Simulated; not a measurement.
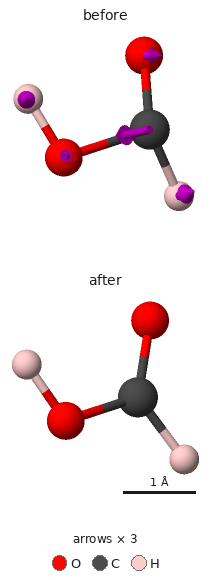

The structure of CH₂O₂ before (top) and after (bottom) a relaxation, at one scale. The purple arrows give the displacements, 3 times their true length.

The picture is a ball-and-stick view, seen at a tilt.

These are results of an electronic-structure code, RKS PBE0-D4/def2-TZVP, not measurements. (force threshold 0.005 eV/Å; at most 200 steps)

> Describe what moved and what it gained.

The C atom moves most after the best rigid fit: 0.25 Å. By element the largest moves are C 0.25 Å, H 0.13 Å, O 0.09 Å. Some distances before and after: C–O 1.433 → 1.335 Å, C–O 1.252 → 1.194 Å, C–H 1.112 → 1.099 Å, H–O 0.965 → 0.969 Å. Bond angles that change, for instance: O–C–O 115.6° → 125.1°, C–O–H 100.7° → 107.3°, O–C–H 120.2° → 125.1°. The energy falls by 26.2 kcal/mol in 8 accepted moves (9 points after the start). Largest force component: 7.1 eV/Å at the start, 0.00012 eV/Å at the end. The line search rejected the trial step at point 4 of the run, counted from 0.

Time and hardware: the PBE0-D4/def2-TZVP relaxation behind this (5 atoms in its input) took 11 s (wall time) on 2 threads (processor not recorded). The program was a development build.
